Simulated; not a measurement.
# interstitial Li in Si: molecular dynamics, part 2 of 3

Purpose: to see whether the interstitial stays in its void or moves on. The start is relaxed first. Runs: 180 steps of 1 fs under a Langevin thermostat at 600 K; 130 steps of 1 fs under a Nosé-Hoover thermostat at 840 K. The host cell (diamond) has 16 atoms; the extra atom is the last.

DFT PBE+D3(BJ), plane waves, PAW, scalar-relativistic, collinear spin. Earlier steps stand in the parts before.

**6. The trajectory**

One step in 13; energies are changes from step 0; msd is the mean square displacement from the start, the centre of mass held:

```tsv
time (fs)	T (K)	potential energy change (meV/atom)	msd Li (Å²)	msd Si (Å²)
0.0	565	0.0	0.000	0.000
13.0	266	41.6	0.001	0.006
26.0	292	36.4	0.008	0.011
39.0	362	30.0	0.016	0.013
52.0	338	49.3	0.034	0.017
65.0	410	50.2	0.058	0.018
78.0	433	49.2	0.156	0.016
91.0	467	65.0	0.181	0.019
104.0	593	65.9	0.091	0.024
117.0	586	70.6	0.021	0.031
130.0	442	89.6	0.049	0.038
143.0	575	68.2	0.042	0.038
156.0	699	60.4	0.076	0.036
169.0	503	81.9	0.227	0.035
180.0	678	72.2	0.236	0.034
```

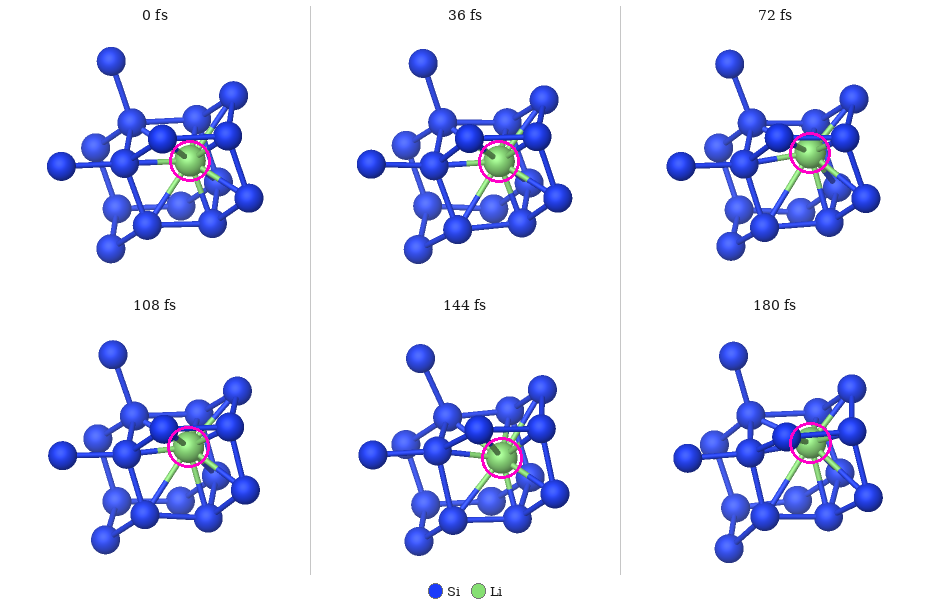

Six frames of the run, seen slightly off an axis. Each atom of the cell is drawn once, at one copy chosen for all pictures, so bonds across the cell's faces may be missing. Atoms are followed across the cell's faces. Sticks are the contacts of the first frame, kept unless stretched by 40 %.

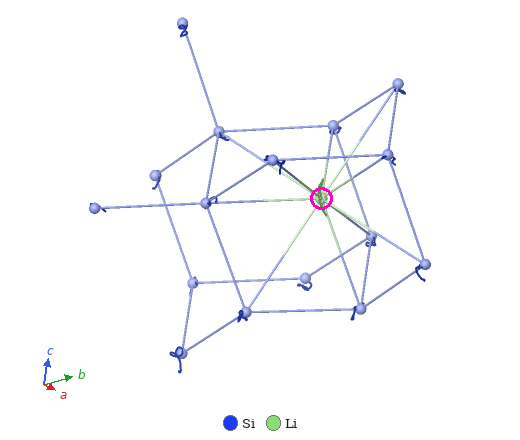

The track of every atom over the whole run, drawn from its starting place (pale balls).

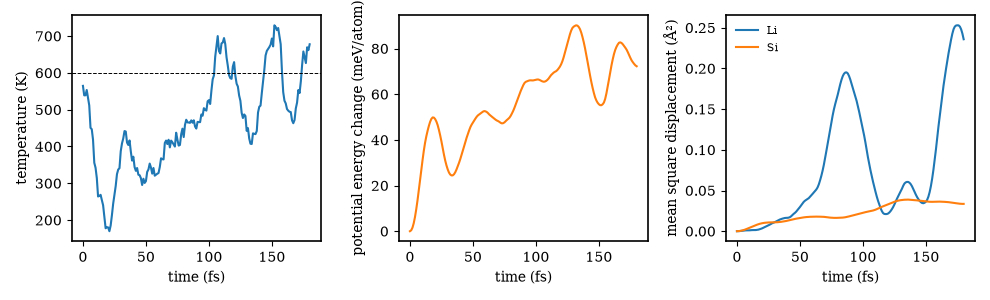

Traces against time; each panel has its own scale. The dashed line is the set temperature.

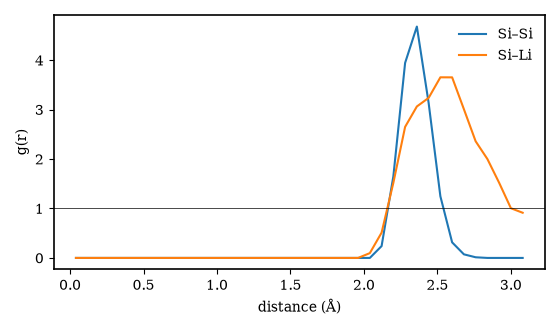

Pair distribution functions over the second half of the run, in bins of 0.08 Å, lightly smoothed, out to 3.1 Å.

First peaks of g(r) (not always the tallest), and, where a minimum follows, the mean number of second-named atoms round a first-named one up to the next minimum:

```tsv
pair	peak (Å)	height	minimum (Å)	neighbours
Si–Si	2.36	4.7	2.84	4.0
Si–Li	2.52	3.7	-	-
```

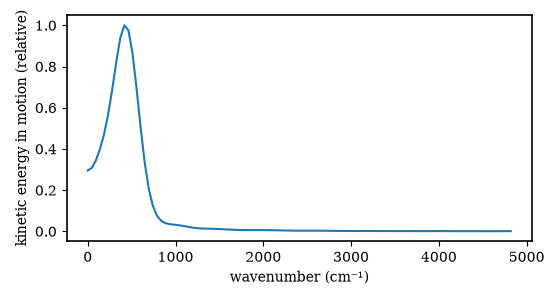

Power spectrum of the mass-weighted velocities; a run of 180 fs resolves no finer than about 370 cm⁻¹.

Maxima of the velocity power spectrum (cm⁻¹, relative height; resolution about 370 cm⁻¹): 420 (100).

**7. Positions and forces**

Extended XYZ, with forces in eV/Å:

```xyz
17
Lattice="0.000 5.430 5.430 5.430 0.000 5.430 5.430 5.430 0.000" Properties=species:S:1:pos:R:3:forces:R:3 pbc="T T T" time_fs=30.0 T=387 dE=0.4597
Si    0.001   -0.075   -0.018   -0.880    0.305    0.130
Si    1.265    1.371    1.335    0.623   -0.186    0.001
Si    2.683    2.750    0.005   -0.428    0.176   -0.234
Si    4.090    4.030    1.316   -0.439    0.238   -0.349
Si    2.625   -0.032    2.634    0.940    0.120   -0.362
Si    3.889    1.349    4.159    0.905   -0.757   -1.074
Si    5.297    2.668    2.628    0.047   -0.813    0.250
Si    6.688    4.055    3.896    0.412   -0.278    0.774
Si   -0.062    2.622    2.744   -0.519    0.332    0.096
Si    1.332    3.991    4.080   -0.206   -0.775    0.154
Si    2.645    5.228    2.667    0.596    0.685   -0.066
Si    3.946    6.686    4.108    0.427    0.086   -0.447
Si    2.691    2.708    5.535   -0.360    0.345   -0.189
Si    4.152    4.031    6.717   -0.439    0.392    1.099
Si    5.457    5.387    5.361   -0.407   -0.235   -0.239
Si    6.793    6.669    6.741   -0.369    0.437    0.534
Li    6.708    6.825    9.461    0.097   -0.073   -0.078
17
Lattice="0.000 5.430 5.430 5.430 0.000 5.430 5.430 5.430 0.000" Properties=species:S:1:pos:R:3:forces:R:3 pbc="T T T" time_fs=60.0 T=328 dE=0.8924
Si   -0.127    0.077   -0.055    0.410   -1.081    0.315
Si    1.301    1.329    1.277   -0.473    1.034    1.057
Si    2.577    2.827   -0.012    1.183   -0.853    0.117
Si    4.037    4.089    1.250    0.108   -0.522    0.446
Si    2.750    0.029    2.571   -1.514   -0.057    0.948
Si    3.901    1.325    4.094   -0.122    1.135   -0.455
Si    5.297    2.615    2.633   -0.464    0.780   -0.232
Si    6.723    4.044    3.960    0.294    0.335   -1.129
Si   -0.192    2.660    2.842    0.574   -0.694   -1.363
Si    1.196    3.952    4.126   -0.182    1.423   -0.729
Si    2.585    5.249    2.599    0.236   -0.028    0.791
Si    3.978    6.602    4.057   -0.498    0.151    0.657
Si    2.595    2.815    5.460    1.132   -0.705    0.683
Si    4.075    4.103    6.841    0.481   -1.023   -0.914
Si    5.489    5.302    5.405   -0.845    0.764    0.222
Si    6.778    6.750    6.746   -0.329   -0.078   -0.278
Li    6.828    6.904    9.428    0.011   -0.582   -0.137
17
Lattice="0.000 5.430 5.430 5.430 0.000 5.430 5.430 5.430 0.000" Properties=species:S:1:pos:R:3:forces:R:3 pbc="T T T" time_fs=90.0 T=449 dE=1.0881
Si   -0.162    0.025   -0.049   -0.624    0.986    0.679
Si    1.188    1.439    1.327    1.183   -1.145   -0.500
Si    2.686    2.739    0.001   -0.217   -0.120   -0.132
Si    4.011    4.019    1.379    0.223    0.437   -1.188
Si    2.643    0.075    2.736    0.590    0.363   -1.533
Si    3.953    1.549    4.033   -0.099   -1.178    0.589
Si    5.355    2.742    2.662    0.111    0.187    0.183
Si    6.761    4.106    3.928   -0.337   -0.150    1.652
Si   -0.198    2.578    2.656   -0.029    0.418    1.889
Si    1.114    4.098    4.108    0.617   -1.988   -0.384
Si    2.589    5.200    2.674    0.081    0.218    0.010
Si    3.954    6.551    4.112    0.719    0.809   -0.223
Si    2.636    2.737    5.530   -0.943    0.437   -0.870
Si    4.047    3.988    6.793   -0.944    1.170    0.674
Si    5.381    5.340    5.502    0.582   -0.135   -0.573
Si    6.709    6.778    6.842    0.255   -0.653   -0.871
Li    7.061    6.811    9.294   -1.169    0.344    0.596
17
Lattice="0.000 5.430 5.430 5.430 0.000 5.430 5.430 5.430 0.000" Properties=species:S:1:pos:R:3:forces:R:3 pbc="T T T" time_fs=120.0 T=629 dE=1.2419
Si   -0.340    0.132    0.077    1.278   -0.877   -0.904
Si    1.172    1.443    1.286   -0.949   -0.209    0.997
Si    2.713    2.603    0.090    0.001    0.500   -0.981
Si    4.098    3.926    1.259   -0.271    0.470    1.154
Si    2.564    0.185    2.568    0.486   -0.819    1.922
Si    3.965    1.562    4.097   -1.265   -0.999   -0.810
Si    5.372    2.776    2.777    0.979    0.248   -0.608
Si    6.775    4.118    4.250    0.739    0.025   -1.641
Si   -0.216    2.617    2.810   -0.041    0.748   -0.915
Si    1.190    3.944    4.088   -0.202    0.849    0.669
Si    2.717    5.150    2.710   -0.503    0.239    0.103
Si    3.986    6.598    4.125   -0.212   -0.170   -0.152
Si    2.555    2.656    5.513   -0.121    0.761    0.471
Si    3.912    4.106    6.841    0.022   -0.653    0.091
Si    5.372    5.373    5.527   -0.849   -0.434    0.193
Si    6.734    6.599    6.849    0.419    0.940    0.831
Li    6.588    6.839    9.606    0.488   -0.620   -0.419
17
Lattice="0.000 5.430 5.430 5.430 0.000 5.430 5.430 5.430 0.000" Properties=species:S:1:pos:R:3:forces:R:3 pbc="T T T" time_fs=150.0 T=693 dE=0.9451
Si   -0.311    0.056    0.005    0.413   -0.293    0.141
Si    1.050    1.423    1.439    0.875   -0.638   -0.388
Si    2.676    2.593    0.102   -0.359   -0.063   -0.059
Si    4.112    3.924    1.303   -0.009   -0.253    0.344
Si    2.515    0.104    2.831   -0.928   -0.841   -1.623
Si    3.780    1.396    4.047    1.871    1.860    0.716
Si    5.520    2.791    2.745   -0.605   -0.235    0.743
Si    6.852    4.162    4.313   -1.188   -0.675   -0.307
Si   -0.201    2.775    2.777   -0.622    0.170    0.558
Si    1.213    3.996    4.215   -0.520    0.672   -0.863
Si    2.708    5.144    2.646   -0.322   -0.014    0.960
Si    3.912    6.648    4.032    0.376    0.192   -0.019
Si    2.488    2.693    5.564    0.601   -0.610    0.549
Si    3.828    4.129    6.893   -0.462   -0.591    0.412
Si    5.172    5.340    5.534    1.171    0.538   -0.293
Si    6.723    6.566    6.916   -0.626    0.627   -1.020
Li    6.633    6.572    9.455    0.333    0.157    0.150
17
Lattice="0.000 5.430 5.430 5.430 0.000 5.430 5.430 5.430 0.000" Properties=species:S:1:pos:R:3:forces:R:3 pbc="T T T" time_fs=180.0 T=678 dE=1.2282
Si   -0.241   -0.045   -0.047    0.358    0.301    0.900
Si    1.026    1.340    1.534   -0.114    0.232   -0.938
Si    2.615    2.615    0.203   -0.479   -0.086    0.330
Si    4.097    3.904    1.501   -0.109    0.501   -1.655
Si    2.366   -0.059    2.823    0.511    1.034    0.779
Si    3.933    1.472    4.063   -0.550   -0.990   -0.055
Si    5.473    2.793    2.863   -0.556   -1.332   -0.797
Si    6.594    4.047    4.340    1.366    0.179    0.342
Si   -0.244    2.945    2.780    0.914   -1.526    0.770
Si    1.325    4.081    4.144   -1.016   -0.585    0.556
Si    2.645    5.184    2.658    0.625    1.071   -0.568
Si    3.925    6.802    4.074    0.498   -0.163   -0.160
Si    2.598    2.683    5.587   -0.130   -0.113   -1.301
Si    3.742    4.089    6.932    0.365    0.990   -0.388
Si    5.155    5.374    5.511   -0.563    0.438    0.268
Si    6.659    6.694    6.726   -0.213   -0.343    1.069
Li    6.982    6.673    9.262   -0.907    0.393    0.848
```

On run 1: Against a set 600 K the second half averages 567 K with a spread of 90 K (in equilibrium 17 atoms would scatter by about 119 K, over a far longer run). No atom gets farther than 0.50 Å from its start, with the drift of the whole removed, against a typical distance of 2.3 Å between sites at the start. The interstitial Li17 strays up to 0.51 Å from where this run began and ends 0.49 Å from it (the host's drift taken out), so it has kept its site.

**8. Run 2**

130 steps of 1 fs under a Nosé-Hoover thermostat at 840 K, starting from the last frame of an earlier run, with new velocities.

The input, input.yaml:

```yaml
crystal:
  lattice:
    - [0.0, 5.43, 5.43]
    - [5.43, 0.0, 5.43]
    - [5.43, 5.43, 0.0]
  atoms:
    - { symbol: Si, position: [0.01375868, -0.02244568, -0.02199966] }
    - { symbol: Si, position: [0.17010444, 0.11239024, 0.07665712] }
    - { symbol: Si, position: [0.01873179, 0.01865032, 0.46292571] }
    - { symbol: Si, position: [0.12046763, 0.15590882, 0.5985227] }
    - { symbol: Si, position: [0.03660855, 0.48329554, -0.04748342] }
    - { symbol: Si, position: [0.14757111, 0.60075795, 0.12358611] }
    - { symbol: Si, position: [0.01686778, 0.51037386, 0.4975229] }
    - { symbol: Si, position: [0.16510048, 0.63414026, 0.58016202] }
    - { symbol: Si, position: [0.54961181, -0.03771413, -0.00724678] }
    - { symbol: Si, position: [0.63546088, 0.12780566, 0.11614079] }
    - { symbol: Si, position: [0.47851335, 0.01104613, 0.47608677] }
    - { symbol: Si, position: [0.64005783, 0.1102878, 0.61262419] }
    - { symbol: Si, position: [0.52232283, 0.50660816, -0.02814888] }
    - { symbol: Si, position: [0.67028401, 0.60637443, 0.08272974] }
    - { symbol: Si, position: [0.52760867, 0.48730211, 0.46210896] }
    - { symbol: Si, position: [0.62258839, 0.61617534, 0.61024594] }
    - { symbol: Li, position: [0.82442094, 0.88138843, 0.40445609], spin: 1.0 }
magnetization:
  spin_polarized: true
basis:
  ecutwfc: 420.0
kpoints:
  mp_grid: { grid: [2, 2, 2] }
hamiltonian:
  xc: pbe
  dispersion: d3bj
  pseudopotentials: { kind: paw, paw: { folder: soft_1 } }
scf:
  occupations: { method: fermi_dirac, width: 0.02 }
  lower_state_search: "off"
md:
  timestep: 1
  n_steps: 130
  ensemble: nvt_nose_hoover
  temperature: 840.0
  initial_velocities: maxwell_boltzmann
  seed: 529875
  nose_hoover: { tau: 200.0, chain_length: 5 }
```

Command:

```
$ dft run input.yaml --threads 1 --pin off --max-ram 3072MiB --backend cpu --events-out ev --progress --plain --runs-dir out
```

What it wrote, shortened:

```text
Warning: md: disabling space-group detection — thermal motion breaks the input geometry's symmetry, so no spatial operation reduces the k-mesh or symmetrises the density; time reversal is kept, so that k and −k are solved as one point where they differ and the mesh holds both, and exact [...]
Warning: RAYON_NUM_THREADS=1 ignored (pool sized by the plan → 1); use --threads N
[...]
Pseudopotentials: kind: paw
Pseudopotential: Si, paw, valence charge 4, recommended cutoff 420 eV (normal), <dir>
Pseudopotential: Li, paw, valence charge 3, recommended cutoff 420 eV (normal), <dir>
Functional definition: PBE
[...]
Crystal: 17 atoms, lattice volume = 320.206 Å³
[...]
WARN: the starting moments were not kept: the SCF closed with an absolute magnetisation of 5.9e-6 μB, where they sum to 1 μB in size (1 site). That is at most 0.1 of that sum. Measured as dr2_m measures the in/out step, that magnetisation stands 5.5e-13 eV from none, at or under the [...]
md step     0: t =     0.00 fs  T =   840.0 K  F+E_penalty+E_count = -10380.05255068 eV  E_kin = 1.737254 eV  conserved = -10378.31529630 eV  (14 SCF iters)
[...]
Starting moments: Σ|m| = 1 μB on 1 of 17 sites; this step starts from the density that it was given
[...]
spin=Collinear: Resta preconditioning applied to the charge; magnetization (m = ρ↑ − ρ↓) channel mixes plain (no charge-response kernel on spin).
[...]
SCF iter   3: F=—  HF=-10380.034793 eV  |F-HF|=—  |Δ(HF+E_count)|=   3.61e-3  Δρ=5.42e-5 (↑5.42e-5 ↓5.30e-5)  dr2=1.72e-5  dr2_m=6.21e-6  M=-0.000 μB ∫|m|=0.000 μB  β_m=0.80  ethr=1.74e-6  ⟨swp⟩=2.0  Hψ=1429  notcnv=0
```

**9. The output, continued: dynamics from the last frame of the run before**

Output, continued, shortened:

```text
SCF iter   4: F=—  HF=-10380.034753 eV  |F-HF|=—  |Δ(HF+E_count)|=   3.94e-5  Δρ=7.02e-6 (↑6.79e-6 ↓7.02e-6)  dr2=7.12e-7  dr2_m=4.16e-8  M=-0.000 μB ∫|m|=0.000 μB  β_m=0.81  ethr=2.56e-8  ⟨swp⟩=2.0  Hψ=1352  notcnv=0
[...]
md step     1: t =     1.00 fs  T =   831.4 K  F+E_penalty+E_count = -10380.03475347 eV  E_kin = 1.719476 eV  conserved = -10378.31527722 eV  (6 SCF iters)
[...]
  atom   4  Si    -1.77624897    -1.54541895     1.80159361
  atom   5  Si    -0.94597062    -2.00525386    -0.26820062
  atom   6  Si    -0.46167247     1.64436928     0.23840084
  atom   7  Si     0.51921142     0.35394434     0.39736775
  atom   8  Si     0.95073497    -0.10345036    -0.78484050
[...]
--- MD trajectory: 130 steps, t = 0.0 → 130.0 fs ---
  final state: T = 783.8 K   F+E_penalty+E_count = -10379.84601789 eV   E_kin = 1.620960 eV
  conserved energy: peak-to-peak 1.082e-3 eV (6.364e-5 eV/atom) over 130.0 fs
```

Run time: 34 min. Hardware: 1 thread of Arm Neoverse V1, shared host; peak memory 0.65 GiB.

**10. Frames and traces**

The trajectory, every 10 steps (energies from step 0); msd is the mean square displacement from the start, the centre of mass held:

```tsv
time (fs)	T (K)	potential energy change (meV/atom)	conserved energy change (meV/atom)	msd Li (Å²)	msd Si (Å²)
0.0	840	0.0	0.00	0.000	0.000
10.0	722	14.3	0.02	0.012	0.007
20.0	713	15.6	0.03	0.070	0.022
30.0	894	-6.3	-0.02	0.224	0.040
40.0	796	5.7	0.01	0.410	0.061
50.0	650	23.6	0.03	0.406	0.081
60.0	680	20.2	0.00	0.230	0.096
70.0	633	26.2	0.01	0.095	0.106
80.0	548	36.9	0.02	0.064	0.113
90.0	574	34.1	0.02	0.085	0.118
100.0	656	24.9	0.01	0.087	0.122
110.0	679	22.8	0.02	0.088	0.124
120.0	727	17.9	0.01	0.214	0.121
130.0	784	12.1	0.02	0.489	0.112
```

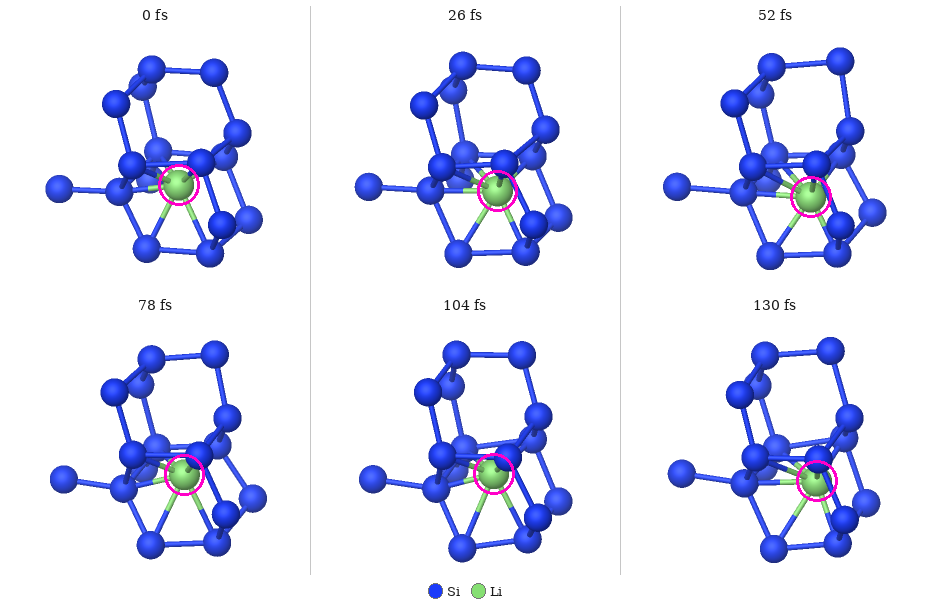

The system at six times, viewed slightly off an axis. Each atom of the cell is drawn once, at one copy chosen for all pictures, so bonds across the cell's faces may be missing. Atoms are followed across the cell's faces. Sticks are the contacts of the first frame, kept unless stretched by 40 %.

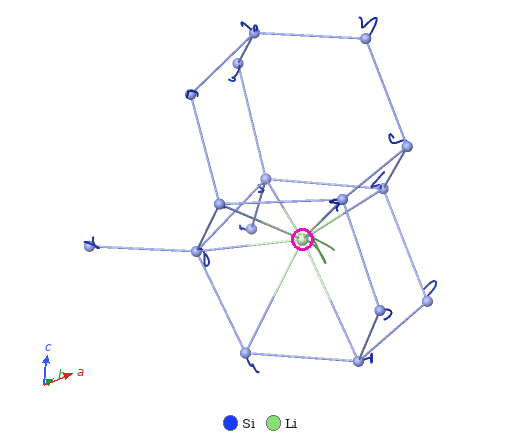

The track of every atom over the whole run, drawn from its starting place (pale balls).

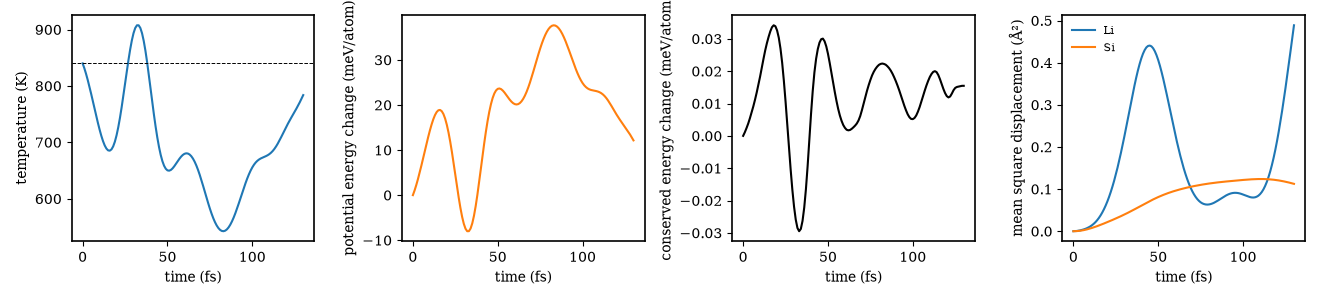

Traces against time; each panel has its own scale. The dashed line is the set temperature.

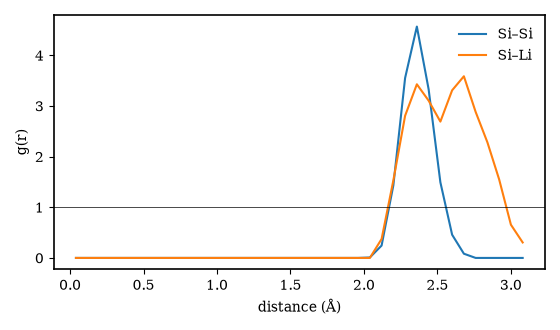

Pair distribution functions over the second half of the run, in bins of 0.08 Å, lightly smoothed, out to 3.1 Å.

First peaks of g(r) (not always the tallest), and, where a minimum follows, the mean number of second-named atoms round a first-named one up to the next minimum:

```tsv
pair	peak (Å)	height	minimum (Å)	neighbours
Si–Si	2.36	4.6	2.76	4.0
Si–Li	2.36	3.4	-	-
```

(Continued in part 3 of 3.)
